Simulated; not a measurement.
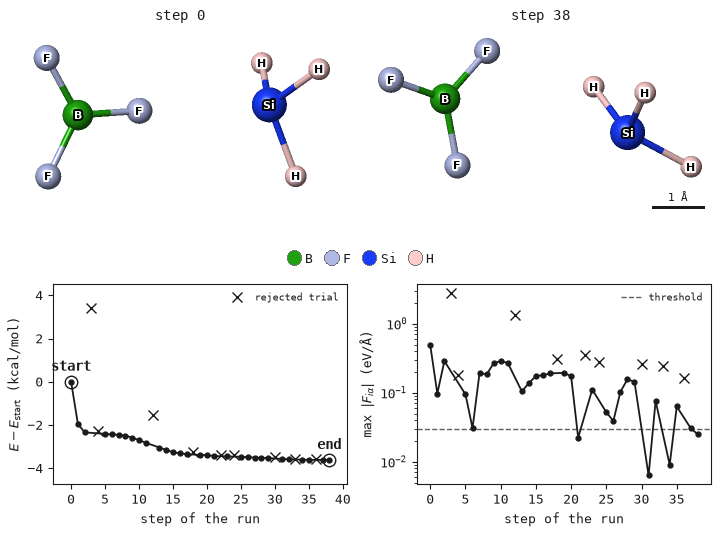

First and last geometry of a relaxation of BSiH3F3 (multiplicity 2), with the history of the run. The picture is a ball-and-stick view, seen at a tilt.

The run was meant to prepare an end point of a later path (reaction) calculation, from a guessed geometry; whether the relaxed structure still is that end point isn't judged here.

Theory: UKS PBE-D4/6-31G*.

Input file:
```yaml
crystal:
  periodic: [false, false, false]
  atoms:
    - { symbol: B, position_ang: [-0.007078, 0.000579, -0.310176] }
    - { symbol: F, position_ang: [-0.019006, 0.000849, 1.019102] }
    - { symbol: F, position_ang: [1.150113, 0.000545, -0.955763] }
    - { symbol: F, position_ang: [-1.152528, 0.000129, -0.976459] }
    - { symbol: Si, position_ang: [0.016166, -0.00153, 3.822571] }
    - { symbol: H, position_ang: [-0.763817, -1.196294, 4.302441] }
    - { symbol: H, position_ang: [1.423591, -0.067312, 4.351776] }
    - { symbol: H, position_ang: [-0.647442, 1.263034, 4.298709] }
magnetization:
  spin_polarized: true
  initial_magnetization: 1
basis:
  gaussian: { orbitals: "6-31G*" }
hamiltonian:
  xc: pbe
  dispersion: d4
relax:
  f_tol: 0.03
  max_steps: 50
```

Launched with:
```bash
dft run input.yaml --threads 2 --pin off --max-ram 3072MiB --backend cpu --events-out ev --progress --plain --runs-dir out
```

Q: What do the curves and the structures tell?

A: It converged. After 29 accepted moves (38 points after the start) the energy has fallen by 3.62 kcal/mol. Largest force component: 0.49 eV/Å at the start, 0.025 eV/Å at the end. The line search rejected the trial steps at points 3, 4, 12, 18, 22, 24, 30, 33 and more of the run, counted from 0. The forces were under the threshold at step 21 (counted from 0), but the run went on from there. The largest move after the best rigid fit is that of F2, 1.18 Å. By element the largest moves are F 1.18 Å, H 0.84 Å, Si 0.54 Å, B 0.35 Å. Cost: 83 s on 2 threads of Arm Neoverse V2, with other jobs on the host, peak memory 0.17 GiB.

Limits of the set-up: the start holds two separate molecules, 2.8 Å apart at their closest, whose relative position is a soft coordinate.
